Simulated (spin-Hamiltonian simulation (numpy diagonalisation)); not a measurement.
# Rh²⁺: resonance fields against angle

Each point is a computed resonance of Rh²⁺ at 34 GHz for one direction of the field in the zx plane; larger points absorb more strongly. Spin S = 1/2; g = 2.3428, 2.3568 and 2.0186 along x, y and z; A⊥(¹⁰³Rh) = −52.7 MHz and A∥(¹⁰³Rh) = −48.6 MHz.

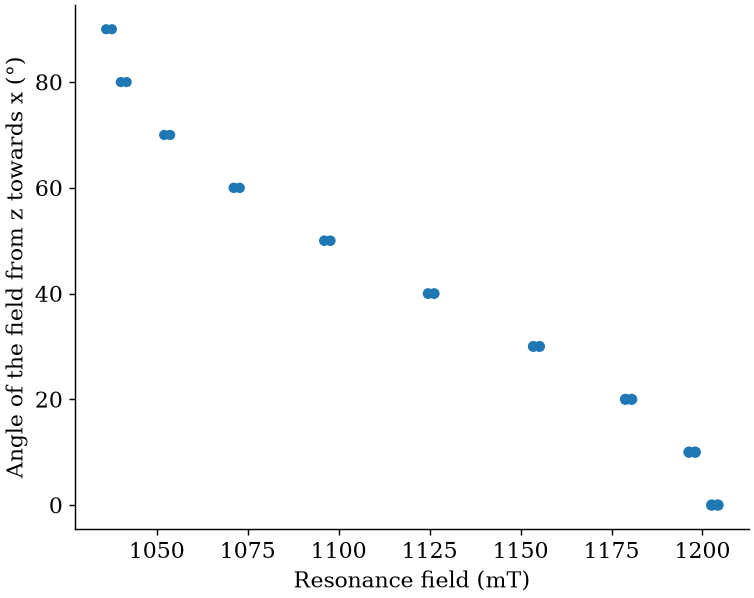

The ¹⁰³Rh nucleus, with spin 1/2, splits the resonance into two. With the field along z the lines run from 1202.5 to 1204.3 mT, so |A| = g μ_B ΔB/h = 48.6 MHz for a mean step of 1.72 mT. With the field along x the lines run from 1036.1 to 1037.7 mT, so |A| = g μ_B ΔB/h = 52.8 MHz for a mean step of 1.61 mT.
